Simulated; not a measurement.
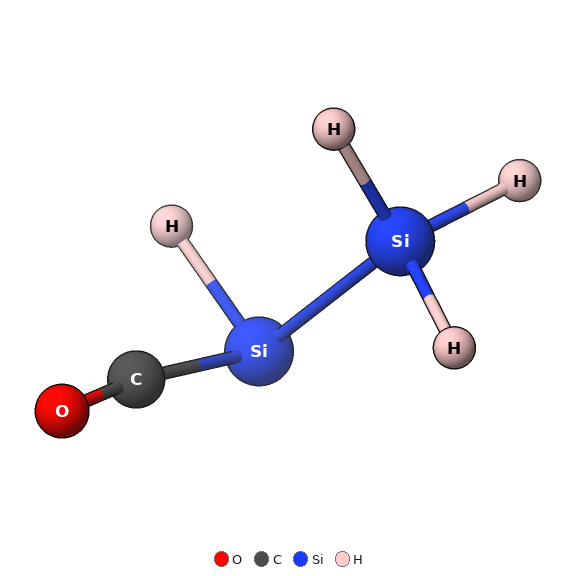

The computed structure is the end point of a PBE0-D4/def2-TZVP optimisation. No frequency run is at hand to confirm it as a minimum. Level of theory: RKS PBE0-D4/def2-TZVPP.

Computed properties:

The species is CH₄OSi₂ (`O=C=[SiH][SiH3]`).
- HOMO energy (Kohn–Sham orbital): −6.86 eV
- LUMO energy (Kohn–Sham orbital): −1.88 eV
- HOMO–LUMO gap: 4.98 eV
- dispersion correction: −15.6 kJ/mol

Cost: the PBE0-D4/def2-TZVPP run behind this (8 atoms in its input) took 3.6 s of wall time on 2 threads of Arm Neoverse V1. The host was shared, and the program was a development build.
